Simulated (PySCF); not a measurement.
**C₃H₁₀Si₂: NMR shifts at several levels of theory**

How much do the NMR shifts of C₃H₁₀Si₂ (`C[SiH]1C[SiH2]C1`) depend on the level of theory, and what does each level cost?

The runs use PySCF 2.14.0, with density-fitted response routines of our own; the level of theory stands in each step. All values are computed, except where a source is named. Atoms count from 0, in the outputs and in this text.

## 1. Starting geometry

15 atoms, charge 0, multiplicity 1; geometry from: GFN2-xTB. The atoms were then displaced at random by about 0.01 Å, so the start is not that level's minimum.

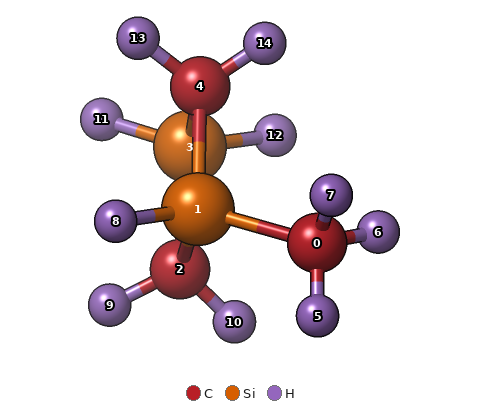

As it starts; carbon red, silicon orange, hydrogen purple, atoms numbered; sticks join atoms by distance.

## 2. Optimising the geometry at PBE0-D3(BJ)/def2-SVP

The job: settings as JSON, then the geometry in Å.

```
{"job": {"xc": "PBE0", "basis": "def2-SVP", "d3": "d3bj", "grid": 1, "shake": 0.01, "kind": "geom"}, "charge": 0, "multiplicity": 1}
C      2.151020    -0.325120    -0.532550
Si     0.620030    -0.346550     0.614550
C     -0.946560    -1.170510    -0.167520
Si    -1.848120     0.496960    -0.202730
C     -0.371340     1.295820     0.648920
H      2.543920    -1.287390    -0.675240
H      1.871180     0.082650    -1.515590
H      2.930490     0.339700    -0.140540
H      1.008570    -0.860420     1.955710
H     -1.389270    -1.926220     0.482000
H     -0.779560    -1.634460    -1.120830
H     -3.113050     0.514740     0.591500
H     -2.175470     1.012580    -1.558120
H     -0.592030     1.670530     1.668820
H      0.074850     2.120320     0.117030
```

On the command line:

```console
$ OMP_NUM_THREADS=1 python probes_run.py task.json out
```

The driver reads the jobs from task.json and runs them one after another.

Standard output:

```text
step   0  E = -698.68177054  max force = 0.036983
step   1  E = -698.68722690  max force = 0.007996
step   2  E = -698.68799457  max force = 0.002112
step   3  E = -698.68806967  max force = 0.001038
step   4  E = -698.68808429  max force = 0.000320
optimisation converged
```

Run time: 32 s. Hardware: 1 thread of Arm Neoverse V1, shared host; peak memory 0.51 GiB.

Along the way:

```
step  energy from step 0 (eV)  largest force component (eV/Å)
   0                   0.0000                          1.9017
   1                  -0.1485                          0.4112
   2                  -0.1694                          0.1086
   3                  -0.1714                          0.0534
   4                  -0.1718                          0.0165
```

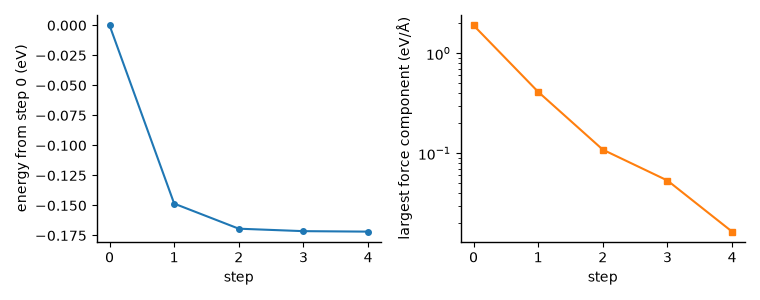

Energy and largest force along the relaxation.

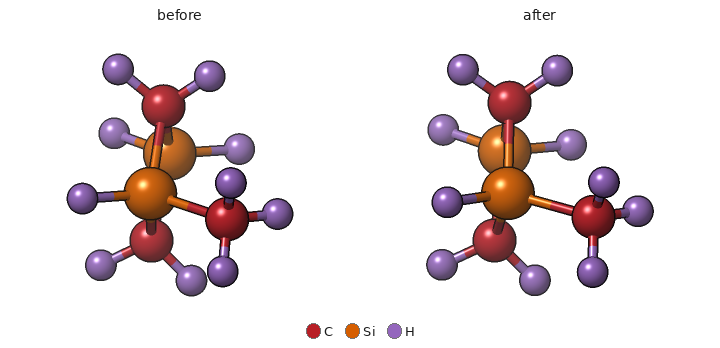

The geometry before (left) and after (right).

Close pairs (by a distance rule), those that changed most:

```
  bond  before (Å)  after (Å)  change (Å)
 C0–H5       1.049      1.101      +0.052
C0–Si1       1.913      1.876      -0.037
C2–H10       1.073      1.101      +0.028
Si1–C2       1.935      1.909      -0.026
C4–H14       1.078      1.101      +0.023
Si3–C4       1.883      1.904      +0.021
Si1–H8       1.488      1.499      +0.011
 C2–H9       1.090      1.101      +0.011
```

The final coordinates are the input of the step that follows.

```
                         at the end point                value
  point group (found at 0.08 Å tolerance)                   Cs
rotational constants (GHz, main isotopes)  5.391, 2.185, 1.917
                        dipole moment (D)                 0.73
```

## 3. NMR shieldings: PBE0/pcSseg-1

The job: settings as JSON, then the geometry in Å.

```
{"job": {"kind": "nmr", "xc": "PBE0", "basis": "pcSseg-1", "pop": false}, "charge": 0, "multiplicity": 1}
C      1.962305    -0.209560    -0.881519
Si     0.689877    -0.318592     0.492801
C     -0.898786    -1.240008    -0.028454
Si    -1.819959     0.421491     0.098537
C     -0.273069     1.305582     0.769718
H      2.390192    -1.200122    -1.099538
H      1.496722     0.170976    -1.804444
H      2.786811     0.467987    -0.610129
H      1.317612    -0.861739     1.740510
H     -1.243792    -2.002123     0.687328
H     -0.872205    -1.697407    -1.029399
H     -2.987414     0.416292     1.035477
H     -2.274029     0.947638    -1.227264
H     -0.356821     1.604217     1.826477
H      0.075435     2.176830     0.194503
```

Level: GIAO PBE0/pcSseg-1 NMR shielding, non-relativistic, gas phase.

Standard output:

```text
coarse grid: 12712 points
cycle   1  E = -698.8061327918  dE =  1.895e-01  |g| = 5.322e-01  |ddm| = 3.375e+00
cycle   2  E = -698.7710888520  dE =  3.504e-02  |g| = 6.297e-01  |ddm| = 1.047e+00
cycle   3  E = -698.8777694772  dE = -1.067e-01  |g| = 4.263e-02  |ddm| = 6.660e-01
cycle   4  E = -698.8782191941  dE = -4.497e-04  |g| = 1.900e-02  |ddm| = 7.430e-02
cycle   5  E = -698.8783095499  dE = -9.036e-05  |g| = 4.097e-03  |ddm| = 2.060e-02
cycle   6  E = -698.8783139123  dE = -4.362e-06  |g| = 9.087e-04  |ddm| = 4.901e-03
final grid: 111200 points
cycle   7  E = -698.9073453255  dE = -1.659e-05  |g| = 7.006e-03  |ddm| = 1.716e-02
cycle   8  E = -698.9073389706  dE =  6.355e-06  |g| = 8.518e-03  |ddm| = 1.391e-02
cycle   9  E = -698.9073580588  dE = -1.909e-05  |g| = 3.664e-04  |ddm| = 7.820e-03
cycle  10  E = -698.9073580819  dE = -2.309e-08  |g| = 1.694e-04  |ddm| = 5.616e-04
cycle  11  E = -698.9073580893  dE = -7.393e-09  |g| = 2.715e-05  |ddm| = 1.668e-04
cycle  12  E = -698.9073580895  dE = -1.698e-10  |g| = 5.772e-06  |ddm| = 3.915e-05
converged SCF energy = -698.9073580895

GIAO shielding tensors (ppm)
atom      isotropic    diamagn.    paramagn.     s11        s22        s33       span
  0 C      183.918     254.095     -70.177    175.665    186.789    189.300     13.635
  1 Si     353.767     881.106    -527.339    315.378    363.303    382.620     67.242
  2 C      190.371     259.000     -68.629    179.591    191.185    200.338     20.747
  3 Si     384.731     879.917    -495.186    351.849    371.140    431.203     79.354
  4 C      190.433     258.981     -68.548    179.504    191.432    200.362     20.858
  5 H       30.885      29.526       1.359     26.652     27.790     38.213     11.561
  6 H       30.828      31.781      -0.954     26.742     29.552     36.188      9.446
  7 H       30.877      29.526       1.351     26.634     27.775     38.221     11.587
  8 H       26.105      29.519      -3.414     23.491     23.890     30.934      7.443
  9 H       30.748      30.801      -0.053     26.857     27.431     37.956     11.099
 10 H       31.083      31.879      -0.797     27.008     28.328     37.912     10.904
 11 H       26.284      28.553      -2.269     22.785     24.421     31.645      8.860
 12 H       26.322      28.992      -2.670     23.197     24.378     31.390      8.192
 13 H       30.738      30.791      -0.053     26.877     27.434     37.902     11.025
 14 H       31.083      31.819      -0.736     26.991     28.265     37.992     11.001
```

It took 12 s on 1 thread of Arm Neoverse V1, shared host; peak memory 0.86 GiB.

The references, computed at this level on geometries of the same kind, shield at (ppm): ¹H TMS 31.27, ¹³C TMS 184.4, ²⁹Si TMS 352.0. Their shielding less the atom's gives the shift. The references are single molecules in the gas phase. Atoms listed in one row are averaged.

```
     atoms                                                environment  σ (ppm)  δ (ppm)  δ scaled to CDCl3
        C0                                 methyl carbon bonded to Si    183.9      0.5                0.0
    C2, C4                                     sp3 CH2 bonded to 2 Si    190.4     -6.0               -6.3
        H8  hydrogen on a silicon bonded to 3 C, in a 4-membered ring    26.10     5.16                  –
       H11  hydrogen on a silicon bonded to 2 C, in a 4-membered ring    26.28     4.98                  –
       H12  hydrogen on a silicon bonded to 2 C, in a 4-membered ring    26.32     4.95                  –
   H9, H13                      hydrogen on an sp3 CH2 bonded to 2 Si    30.74     0.52               0.71
H5, H6, H7                   hydrogen on a methyl carbon bonded to Si    30.86     0.40               0.60
  H10, H14                      hydrogen on an sp3 CH2 bonded to 2 Si    31.08     0.18               0.39
       Si1             silicon bonded to 3 C, H, in a 4-membered ring    353.8     -1.8                  –
       Si3           silicon bonded to 2 C, 2 H, in a 4-membered ring    384.7    -32.7                  –
```

The scaled column applies a straight-line fit of computed shieldings to shifts measured in CDCl3 (root-mean-square error 0.21 ppm for H, 2.0 ppm for C).

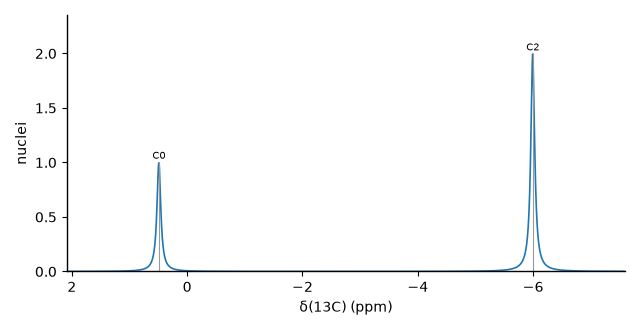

¹³C lines at the computed shifts, without couplings. Lines are broadened to a width of 0.08 ppm (Lorentzian).

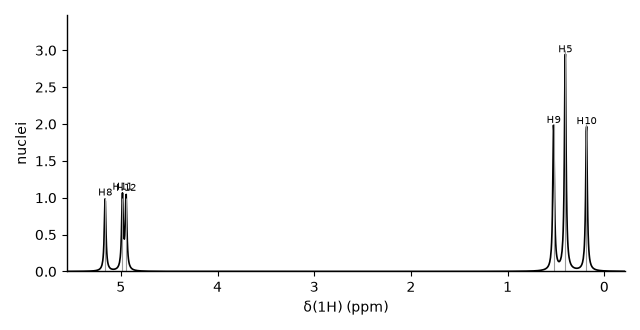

¹H lines at the computed shifts, without couplings. Lines are broadened to a width of 0.02 ppm (Lorentzian).

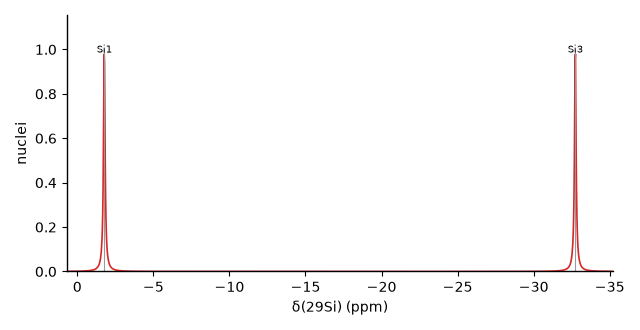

²⁹Si lines at the computed shifts, without couplings. Lines are broadened to a width of 0.12 ppm (Lorentzian).

Ring of atoms Si1, C2, Si3, C4: NICS(0) -1.0, NICS(1) -1.2, NICS(1)zz 4.0 ppm (means of both faces).

## 4. NMR shieldings: mPW1PW91/pcSseg-1

The job, as its differences from that of step 3:

```diff
@@ -1,2 +1,2 @@
-{"job": {"kind": "nmr", "xc": "PBE0", "basis": "pcSseg-1", "pop": false}, "charge": 0, "multiplicity": 1}
+{"job": {"kind": "nmr", "xc": "mPW1PW91", "basis": "pcSseg-1", "pop": false}, "charge": 0, "multiplicity": 1}
 C      1.962305    -0.209560    -0.881519
```

With the program's defaults for keys left out, this is: GIAO mPW1PW91/pcSseg-1 NMR shielding, non-relativistic, gas phase.

Standard output:

```text
coarse grid: 12712 points
cycle   1  E = -699.1990152713  dE =  1.883e-01  |g| = 5.343e-01  |ddm| = 3.378e+00
cycle   2  E = -699.1646178153  dE =  3.440e-02  |g| = 6.298e-01  |ddm| = 1.047e+00
cycle   3  E = -699.2715358728  dE = -1.069e-01  |g| = 4.223e-02  |ddm| = 6.631e-01
cycle   4  E = -699.2719773967  dE = -4.415e-04  |g| = 1.951e-02  |ddm| = 7.470e-02
cycle   5  E = -699.2720731281  dE = -9.573e-05  |g| = 4.016e-03  |ddm| = 2.099e-02
cycle   6  E = -699.2720773920  dE = -4.264e-06  |g| = 9.248e-04  |ddm| = 4.951e-03
final grid: 111200 points
cycle   7  E = -699.3003131437  dE = -1.837e-05  |g| = 4.717e-03  |ddm| = 1.628e-02
cycle   8  E = -699.3003104702  dE =  2.673e-06  |g| = 5.713e-03  |ddm| = 9.119e-03
cycle   9  E = -699.3003190142  dE = -8.544e-06  |g| = 1.952e-04  |ddm| = 5.043e-03
cycle  10  E = -699.3003190202  dE = -5.959e-09  |g| = 1.308e-04  |ddm| = 4.106e-04
cycle  11  E = -699.3003190247  dE = -4.479e-09  |g| = 2.171e-05  |ddm| = 1.327e-04
cycle  12  E = -699.3003190248  dE = -1.121e-10  |g| = 3.308e-06  |ddm| = 2.681e-05
converged SCF energy = -699.3003190248

GIAO shielding tensors (ppm)
atom      isotropic    diamagn.    paramagn.     s11        s22        s33       span
  0 C      183.048     254.152     -71.104    174.926    185.924    188.294     13.367
  1 Si     352.465     881.269    -528.804    314.301    362.100    380.995     66.694
  2 C      189.532     259.220     -69.688    178.840    190.430    199.327     20.487
  3 Si     382.780     880.016    -497.236    350.298    369.289    428.751     78.453
  4 C      189.591     259.200     -69.609    178.749    190.674    199.351     20.602
  5 H       30.939      29.585       1.354     26.735     27.871     38.211     11.476
  6 H       30.884      31.883      -0.999     26.826     29.624     36.200      9.374
  7 H       30.930      29.585       1.345     26.716     27.857     38.218     11.502
  8 H       26.207      29.606      -3.399     23.591     23.988     31.043      7.452
  9 H       30.820      30.874      -0.055     26.952     27.524     37.983     11.031
 10 H       31.145      31.977      -0.832     27.086     28.416     37.934     10.848
 11 H       26.383      28.613      -2.230     22.895     24.508     31.747      8.852
 12 H       26.421      29.079      -2.658     23.309     24.466     31.489      8.179
 13 H       30.810      30.864      -0.054     26.972     27.527     37.930     10.958
 14 H       31.145      31.915      -0.770     27.069     28.354     38.013     10.944
```

Wall time 12 s (1 thread of Arm Neoverse V1, shared host); peak memory 0.8 GiB.

This run: δ C0 0.5, C2 -6.0, Si1 -1.6, Si3 -32.0, H8 5.11, H11 4.93 ppm (means over like atoms).

## 5. NMR shieldings: WP04/pcSseg-1

The job, as its differences from that of step 4:

```diff
@@ -1,2 +1,2 @@
-{"job": {"kind": "nmr", "xc": "mPW1PW91", "basis": "pcSseg-1", "pop": false}, "charge": 0, "multiplicity": 1}
+{"job": {"kind": "nmr", "xc": "WP04", "basis": "pcSseg-1", "pop": false}, "charge": 0, "multiplicity": 1}
 C      1.962305    -0.209560    -0.881519
```

Method: GIAO WP04/pcSseg-1 NMR shielding, non-relativistic, gas phase.

Standard output:

```text
coarse grid: 12712 points
cycle   1  E = -708.8670693134  dE =  1.438e-01  |g| = 8.348e-01  |ddm| = 3.507e+00
cycle   2  E = -708.7018553212  dE =  1.652e-01  |g| = 1.088e+00  |ddm| = 1.749e+00
cycle   3  E = -709.0391023188  dE = -3.372e-01  |g| = 9.314e-02  |ddm| = 1.227e+00
cycle   4  E = -709.0412078880  dE = -2.106e-03  |g| = 4.065e-02  |ddm| = 1.487e-01
cycle   5  E = -709.0416221791  dE = -4.143e-04  |g| = 9.082e-03  |ddm| = 4.222e-02
cycle   6  E = -709.0416410670  dE = -1.889e-05  |g| = 2.779e-03  |ddm| = 1.041e-02
cycle   7  E = -709.0416431401  dE = -2.073e-06  |g| = 2.291e-04  |ddm| = 3.629e-03
final grid: 111200 points
cycle   8  E = -709.0808087845  dE = -2.555e-05  |g| = 6.890e-03  |ddm| = 2.291e-02
cycle   9  E = -709.0807978142  dE =  1.097e-05  |g| = 9.340e-03  |ddm| = 1.442e-02
cycle  10  E = -709.0808209350  dE = -2.312e-05  |g| = 5.845e-04  |ddm| = 8.620e-03
cycle  11  E = -709.0808209992  dE = -6.415e-08  |g| = 2.113e-04  |ddm| = 7.492e-04
cycle  12  E = -709.0808210102  dE = -1.108e-08  |g| = 4.858e-05  |ddm| = 2.131e-04
cycle  13  E = -709.0808210108  dE = -5.418e-10  |g| = 1.305e-05  |ddm| = 5.945e-05
converged SCF energy = -709.0808210108

GIAO shielding tensors (ppm)
atom      isotropic    diamagn.    paramagn.     s11        s22        s33       span
  0 C      171.835     254.816     -82.981    165.039    173.715    176.752     11.712
  1 Si     341.531     884.304    -542.773    304.573    352.398    367.622     63.049
  2 C      175.754     261.137     -85.383    163.418    178.439    185.405     21.986
  3 Si     368.319     882.545    -514.226    337.664    355.964    411.330     73.667
  4 C      175.805     261.113     -85.308    163.336    178.672    185.407     22.071
  5 H       31.210      29.944       1.267     27.373     28.425     37.832     10.459
  6 H       31.204      33.077      -1.873     27.495     30.049     36.070      8.575
  7 H       31.202      29.951       1.251     27.354     28.414     37.838     10.484
  8 H       27.179      30.585      -3.406     24.589     24.997     31.951      7.362
  9 H       31.155      31.387      -0.232     27.647     28.182     37.637      9.990
 10 H       31.417      32.968      -1.551     27.687     29.004     37.561      9.875
 11 H       27.342      29.306      -1.964     24.028     25.425     32.573      8.545
 12 H       27.396      30.253      -2.857     24.470     25.406     32.312      7.843
 13 H       31.148      31.373      -0.225     27.666     28.187     37.592      9.926
 14 H       31.415      32.890      -1.475     27.673     28.943     37.630      9.958
```

Wall time 12 s (1 thread of Arm Neoverse V1, shared host); peak memory 0.86 GiB.

Key values: δ C0 0.6, C2 -3.3, Si1 -2.8, Si3 -29.6, H8 4.39, H11 4.22 ppm (means over like atoms).

## 6. NMR shieldings: B97-2/pcSseg-1

The job, as its differences from that of step 5:

```diff
@@ -1,2 +1,2 @@
-{"job": {"kind": "nmr", "xc": "WP04", "basis": "pcSseg-1", "pop": false}, "charge": 0, "multiplicity": 1}
+{"job": {"kind": "nmr", "xc": "B97-2", "basis": "pcSseg-1", "pop": false}, "charge": 0, "multiplicity": 1}
 C      1.962305    -0.209560    -0.881519
```

Method: GIAO B97-2/pcSseg-1 NMR shielding, non-relativistic, gas phase.

Standard output:

```text
coarse grid: 12712 points
cycle   1  E = -699.1895435003  dE =  1.658e-01  |g| = 5.356e-01  |ddm| = 3.390e+00
cycle   2  E = -699.1479740987  dE =  4.157e-02  |g| = 6.507e-01  |ddm| = 1.106e+00
cycle   3  E = -699.2641606167  dE = -1.162e-01  |g| = 4.429e-02  |ddm| = 7.097e-01
cycle   4  E = -699.2646745833  dE = -5.140e-04  |g| = 1.992e-02  |ddm| = 8.041e-02
cycle   5  E = -699.2647753337  dE = -1.008e-04  |g| = 4.159e-03  |ddm| = 2.176e-02
cycle   6  E = -699.2647800783  dE = -4.745e-06  |g| = 1.075e-03  |ddm| = 5.448e-03
final grid: 111200 points
cycle   7  E = -699.2851817393  dE = -3.582e-05  |g| = 4.018e-03  |ddm| = 1.767e-02
cycle   8  E = -699.2851819949  dE = -2.556e-07  |g| = 2.289e-03  |ddm| = 3.834e-03
cycle   9  E = -699.2851827366  dE = -7.417e-07  |g| = 8.676e-04  |ddm| = 2.723e-03
cycle  10  E = -699.2851829384  dE = -2.018e-07  |g| = 8.034e-05  |ddm| = 8.730e-04
cycle  11  E = -699.2851829397  dE = -1.374e-09  |g| = 3.614e-05  |ddm| = 1.563e-04
cycle  12  E = -699.2851829401  dE = -3.861e-10  |g| = 6.563e-06  |ddm| = 4.554e-05
converged SCF energy = -699.2851829401

GIAO shielding tensors (ppm)
atom      isotropic    diamagn.    paramagn.     s11        s22        s33       span
  0 C      183.119     253.895     -70.776    175.287    185.803    188.266     12.978
  1 Si     359.190     881.467    -522.277    321.518    369.138    386.914     65.396
  2 C      189.456     258.999     -69.543    178.918    190.431    199.020     20.102
  3 Si     389.116     880.193    -491.077    357.005    376.178    434.164     77.160
  4 C      189.513     258.980     -69.466    178.827    190.667    199.045     20.218
  5 H       30.992      29.639       1.353     26.838     27.959     38.180     11.343
  6 H       30.951      32.002      -1.051     26.944     29.702     36.207      9.263
  7 H       30.984      29.640       1.344     26.819     27.945     38.188     11.368
  8 H       26.328      29.757      -3.429     23.735     24.113     31.136      7.401
  9 H       30.884      30.936      -0.052     27.057     27.620     37.975     10.918
 10 H       31.206      32.080      -0.874     27.187     28.507     37.924     10.737
 11 H       26.501      28.755      -2.254     23.030     24.641     31.831      8.802
 12 H       26.542      29.268      -2.725     23.446     24.601     31.580      8.134
 13 H       30.874      30.925      -0.051     27.077     27.624     37.922     10.846
 14 H       31.206      32.017      -0.811     27.171     28.445     38.002     10.831
```

Wall time 12 s (1 thread of Arm Neoverse V1, shared host); peak memory 0.81 GiB.

This run: δ C0 0.6, C2 -5.8, Si1 -1.8, Si3 -31.7, H8 5.05, H11 4.87 ppm (means over like atoms).

## 7. Shielding tensors: BHandHLYP/pcSseg-1

The job, as its differences from that of step 6:

```diff
@@ -1,2 +1,2 @@
-{"job": {"kind": "nmr", "xc": "B97-2", "basis": "pcSseg-1", "pop": false}, "charge": 0, "multiplicity": 1}
+{"job": {"kind": "nmr", "xc": "BHandHLYP", "basis": "pcSseg-1", "pop": false}, "charge": 0, "multiplicity": 1}
 C      1.962305    -0.209560    -0.881519
```

Method: GIAO BHandHLYP/pcSseg-1 NMR shielding, non-relativistic, gas phase.

Standard output:

```text
coarse grid: 12712 points
cycle   1  E = -699.1454105252  dE =  2.706e-01  |g| = 4.162e-01  |ddm| = 3.317e+00
cycle   2  E = -699.1635147724  dE = -1.810e-02  |g| = 3.310e-01  |ddm| = 5.937e-01
cycle   3  E = -699.1916759195  dE = -2.816e-02  |g| = 3.729e-02  |ddm| = 3.241e-01
cycle   4  E = -699.1920557946  dE = -3.799e-04  |g| = 1.494e-02  |ddm| = 5.841e-02
cycle   5  E = -699.1921117097  dE = -5.592e-05  |g| = 1.858e-03  |ddm| = 1.654e-02
cycle   6  E = -699.1921125600  dE = -8.503e-07  |g| = 6.190e-04  |ddm| = 2.269e-03
final grid: 111200 points
cycle   7  E = -699.2143969421  dE = -8.513e-06  |g| = 2.825e-03  |ddm| = 1.059e-02
cycle   8  E = -699.2143974061  dE = -4.640e-07  |g| = 2.502e-03  |ddm| = 4.946e-03
cycle   9  E = -699.2143990358  dE = -1.630e-06  |g| = 1.226e-04  |ddm| = 2.247e-03
cycle  10  E = -699.2143990390  dE = -3.182e-09  |g| = 5.629e-05  |ddm| = 1.828e-04
cycle  11  E = -699.2143990398  dE = -7.612e-10  |g| = 1.525e-05  |ddm| = 6.110e-05
converged SCF energy = -699.2143990398

GIAO shielding tensors (ppm)
atom      isotropic    diamagn.    paramagn.     s11        s22        s33       span
  0 C      183.470     253.478     -70.008    175.705    186.073    188.632     12.926
  1 Si     361.089     879.886    -518.797    324.713    372.207    386.348     61.635
  2 C      189.861     259.197     -69.335    178.761    191.080    199.743     20.981
  3 Si     391.157     878.708    -487.551    360.179    379.148    434.145     73.966
  4 C      189.918     259.171     -69.253    178.685    191.306    199.763     21.077
  5 H       31.074      29.676       1.398     26.836     27.993     38.394     11.558
  6 H       31.064      32.072      -1.008     26.981     29.755     36.457      9.476
  7 H       31.065      29.676       1.389     26.816     27.980     38.401     11.585
  8 H       26.587      29.729      -3.142     23.891     24.321     31.548      7.657
  9 H       31.045      31.008       0.037     27.128     27.687     38.319     11.191
 10 H       31.360      32.197      -0.837     27.251     28.603     38.226     10.974
 11 H       26.740      28.770      -2.030     23.254     24.770     32.196      8.942
 12 H       26.778      29.280      -2.502     23.673     24.730     31.931      8.258
 13 H       31.038      30.999       0.039     27.150     27.694     38.270     11.120
 14 H       31.357      32.129      -0.772     27.233     28.538     38.300     11.066
```

Run time: 12 s. Hardware: 1 thread of Arm Neoverse V1, shared host; peak memory 0.86 GiB.

Key values: δ C0 0.5, C2 -5.9, Si1 -2.7, Si3 -32.7, H8 4.86, H11 4.70 ppm (means over like atoms).

[end of part 1 of 2]
